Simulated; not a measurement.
A series of calculations on WH₃OClF₃

Part 1: Relaxation

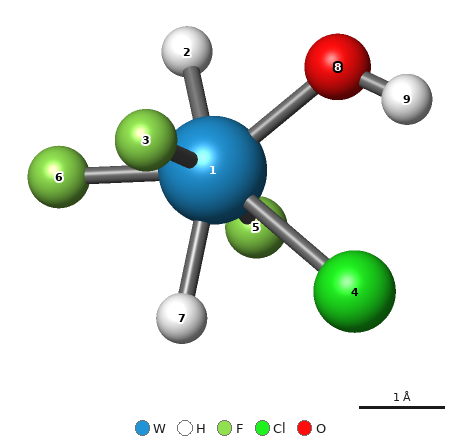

WH₃OClF₃ (multiplicity 2), before the relaxation. Style: ball-and-stick. Shown at a tilt.

The run was meant to prepare an end point of a later path (reaction) calculation, from a guessed geometry; whether the relaxed structure still is that end point isn't judged here.

All numbers below come from UKS PBE/def2-SVP.

Input file:
```yaml
crystal:
  periodic: [false, false, false]
  atoms:
    - { symbol: W, position_ang: [0.018601, -0.266256, 0.612767] }
    - { symbol: H, position_ang: [-0.289234, -1.767655, 1.431778] }
    - { symbol: F, position_ang: [1.876331, -0.08484, 0.525653] }
    - { symbol: Cl, position_ang: [-0.262802, 2.150092, 0.627139] }
    - { symbol: F, position_ang: [-1.824624, -0.450155, 0.283522] }
    - { symbol: F, position_ang: [0.304101, -1.6932, -0.627308] }
    - { symbol: H, position_ang: [-0.113616, 0.606029, -0.952614] }
    - { symbol: O, position_ang: [-0.052058, 0.144281, 2.500487] }
    - { symbol: H, position_ang: [-0.1711, 1.100604, 2.745676] }
magnetization:
  spin_polarized: true
  initial_magnetization: 1
basis:
  gaussian: { orbitals: def2-SVP }
hamiltonian:
  xc: pbe
relax:
  f_tol: 0.03
  max_steps: 50
```

Run as
```bash
dft run input.yaml --threads 4 --pin off --max-ram 5120MiB --backend cpu --events-out ev --progress --plain --runs-dir out
```

Question: Predict the outcome.

Answer: The energy falls by 0.61 kcal/mol in 6 accepted moves (7 points after the start). The largest force component goes from 0.43 to 0.015 eV/Å. The line search rejected the trial step at point 6 of the run, counted from 0. The atom that moves furthest after the best rigid fit is H9 (0.091 Å). Largest moves by element: H 0.091 Å, F 0.055 Å, Cl 0.048 Å, O 0.033 Å, W 0.024 Å. Near-neighbour distances that change, for instance: W1–H2 1.738 → 1.777 Å, W1–Cl4 2.433 → 2.418 Å, W1–F6 1.912 → 1.902 Å, W1–O8 1.933 → 1.924 Å. The run took 25 s on 4 threads of Intel(R) Xeon(R) Platinum 8488C (Sapphire Rapids), with other jobs on the host, peak memory 0.27 GiB.

The structure at the end:

```xyz
9

W     0.0076   -0.2542    0.5958
H    -0.3428   -1.7500    1.4888
F     1.8606   -0.0366    0.5146
Cl   -0.3070    2.1430    0.6455
F    -1.8235   -0.4292    0.2329
F     0.3316   -1.7040   -0.5924
H    -0.0960    0.5913   -0.9838
O    -0.0543    0.1166    2.4827
H    -0.0906    1.0620    2.7630
```

The end point in the same view:

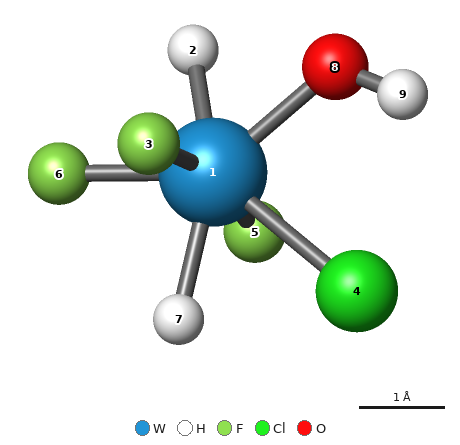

Part 2: Relaxation

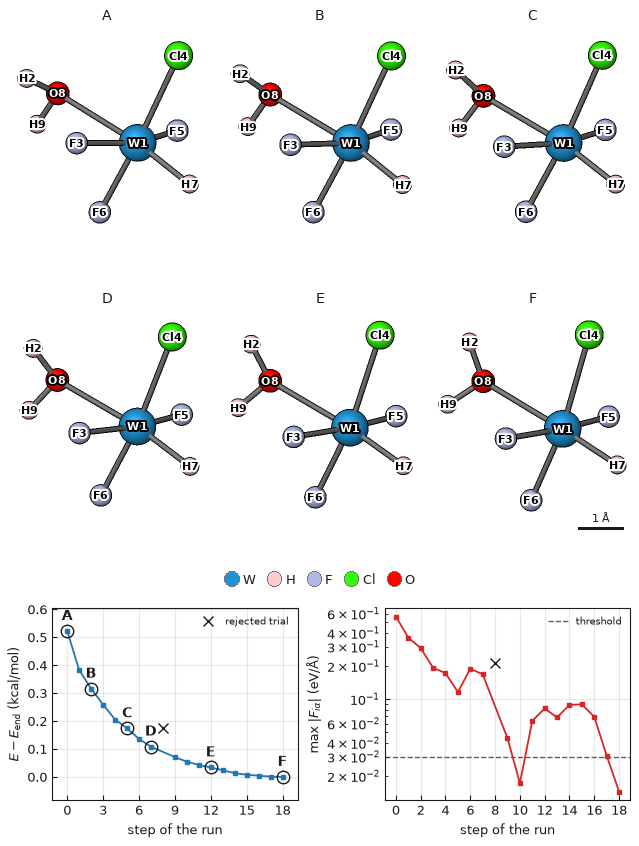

Frames of a relaxation of WH3OClF3 (multiplicity 2), marked on the history of the run. Style: ball-and-stick. Shown at a tilt.

The run was meant to prepare an end point of a later path (reaction) calculation, from a guessed geometry; whether the relaxed structure still is that end point isn't judged here.

All numbers below come from an electronic-structure code, UKS PBE/def2-SVP. Set-up: collinear spin; force threshold 0.03 eV/Å; at most 50 steps.

### Describe the path.

The largest move after the best rigid fit is that of H2, 0.64 Å. By element the largest moves are H 0.64 Å, Cl 0.36 Å, F 0.29 Å, O 0.11 Å, W 0.07 Å. Some distances before and after: W1–O8 2.422 → 2.369 Å, H2–O8 0.992 → 0.977 Å, W1–Cl4 2.330 → 2.341 Å, W1–F6 1.924 → 1.918 Å. Among the angles between lasting bonds that change: W1–O8–H9 107.2° → 119.7°, F3–W1–F5 160.4° → 170.9°, W1–O8–H2 110.6° → 118.8°. Over 17 accepted moves (18 points after the start) the energy falls by 0.52 kcal/mol. The largest force component goes from 0.57 to 0.014 eV/Å. The line search rejected the trial step at point 8 of the run, counted from 0. The forces were under the threshold at step 10 (counted from 0), but the run went on from there. From step 0 to 2: H2 moves most (0.14 Å), energy −0.21 kcal/mol. From step 2 to 5: H2 moves most (0.11 Å), energy −0.14 kcal/mol. From step 5 to 7: H2 moves most (0.14 Å), energy −0.07 kcal/mol. From step 7 to 12: H2 moves most (0.15 Å), energy −0.07 kcal/mol. From step 12 to 18: H2 moves most (0.12 Å), energy −0.03 kcal/mol.

```json
{"step": "0", "E − E(0), kcal/mol": "0.00", "largest force component, eV/Å": "0.5667", "note": ""}
{"step": "1", "E − E(0), kcal/mol": "-0.14", "largest force component, eV/Å": "0.3642", "note": ""}
{"step": "2", "E − E(0), kcal/mol": "-0.21", "largest force component, eV/Å": "0.2924", "note": ""}
{"step": "3", "E − E(0), kcal/mol": "-0.26", "largest force component, eV/Å": "0.1936", "note": ""}
{"step": "4", "E − E(0), kcal/mol": "-0.32", "largest force component, eV/Å": "0.1729", "note": ""}
{"step": "5", "E − E(0), kcal/mol": "-0.35", "largest force component, eV/Å": "0.1165", "note": ""}
{"step": "6", "E − E(0), kcal/mol": "-0.39", "largest force component, eV/Å": "0.1893", "note": ""}
{"step": "7", "E − E(0), kcal/mol": "-0.41", "largest force component, eV/Å": "0.1691", "note": ""}
{"step": "8", "E − E(0), kcal/mol": "-0.35", "largest force component, eV/Å": "0.2140", "note": "rejected"}
{"step": "9", "E − E(0), kcal/mol": "-0.45", "largest force component, eV/Å": "0.0442", "note": ""}
{"step": "10", "E − E(0), kcal/mol": "-0.47", "largest force component, eV/Å": "0.0173", "note": ""}
{"step": "11", "E − E(0), kcal/mol": "-0.48", "largest force component, eV/Å": "0.0637", "note": ""}
{"step": "12", "E − E(0), kcal/mol": "-0.49", "largest force component, eV/Å": "0.0826", "note": ""}
{"step": "13", "E − E(0), kcal/mol": "-0.50", "largest force component, eV/Å": "0.0684", "note": ""}
{"step": "14", "E − E(0), kcal/mol": "-0.51", "largest force component, eV/Å": "0.0891", "note": ""}
{"step": "15", "E − E(0), kcal/mol": "-0.51", "largest force component, eV/Å": "0.0900", "note": ""}
{"step": "16", "E − E(0), kcal/mol": "-0.52", "largest force component, eV/Å": "0.0693", "note": ""}
{"step": "17", "E − E(0), kcal/mol": "-0.52", "largest force component, eV/Å": "0.0307", "note": ""}
{"step": "18", "E − E(0), kcal/mol": "-0.52", "largest force component, eV/Å": "0.0145", "note": ""}
```

Part 3: Path

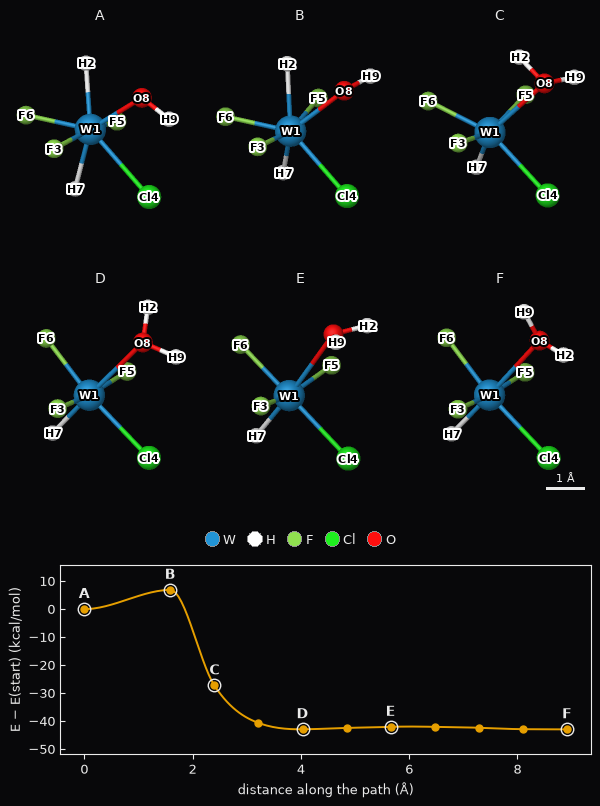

A search for the minimum-energy path of WH3OClF3 (multiplicity 2) by the nudged elastic band. Images are numbered from 0 (start) to 10 (end). Frames A to F are images 0, 1, 2, 4, 6, 10. The picture is a ball-and-stick view, seen at a tilt.

These are results of an electronic-structure code, UKS PBE/def2-SVP, not measurements. Run with 9 movable images; climbing image; force threshold 0.03 eV/Å; iteration limit 60; starting path through a guess of the saddle point.

**What happens along the path, and what is the barrier?**

The energy climbs by 6.9 kcal/mol to image 1 and then falls by 49.8 kcal/mol, so the end point sits at −42.9 kcal/mol. The path has more than one stage, and so few images may leave a stage unresolved. Breaking: W1–H2 (1.78 → 1.85 at the top → 2.97 Å). Forming: H2–O8 (2.13 → 1.76 at the top → 0.98 Å). The band converged in 33 iterations. The largest component of the band force went from 240 to 0.023 eV/Å. The climbing image converged on the top of the path. Its vibrational analysis gives one imaginary mode (226i cm⁻¹), as a transition state must have.

Cost: 11 min on 4 threads of Intel(R) Xeon(R) Platinum 8488C (Sapphire Rapids), with other jobs on the host, peak memory 0.36 GiB.
